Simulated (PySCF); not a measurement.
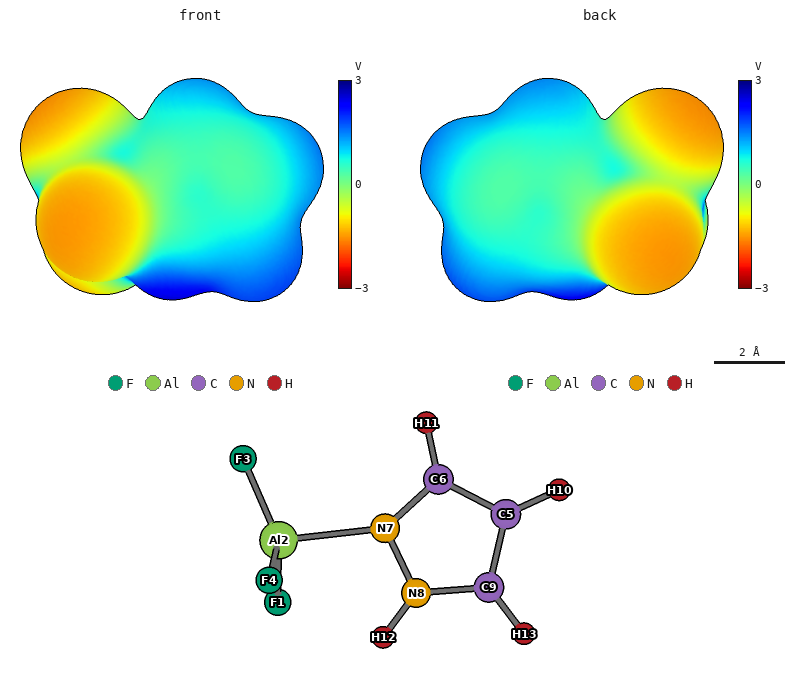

Figure 1: C₃H₄AlF₃N₂. The molecular electrostatic potential painted on the density surface at 0.001 e/bohr³, seen from the front and from behind; the colour scale runs from red (negative) to blue (positive). The bare structure is drawn below in the same view.

Geometry: GFN2-xTB.

These are results of PBE0-D3(BJ)/def2-SVPD, SCF density, gas phase in PySCF, not measurements.

```csv
atom,x (Å),y (Å),z (Å)
F,0.0573,-0.9685,0.0598
Al,0.0767,0.6840,-0.0788
F,0.4297,1.6103,1.2312
F,0.6151,1.1393,-1.5800
C,-3.9975,1.1475,-0.8485
C,-2.9311,1.5044,-0.0257
N,-1.8303,0.9042,-0.4461
N,-2.1577,0.1778,-1.5065
C,-3.4561,0.2925,-1.7894
H,-5.0159,1.4660,-0.7694
H,-2.9090,2.1497,0.8293
H,-1.4307,-0.3552,-1.9653
H,-3.9162,-0.2180,-2.6114
```

**Where is the surface potential most negative and most positive?**

The most negative region (about −1.5 V) lies over F1, F3 and F4, the most positive (about +2.4 V) over H12.

**What dipole moment does the calculation give?**

Its dipole moment is 7.06 D.

Time and hardware: the PySCF run behind this (13 atoms in its input) took 61 s on one thread of Arm Neoverse V2, with a peak memory of 0.68 GiB. The host was shared with other jobs, which can slow a run.
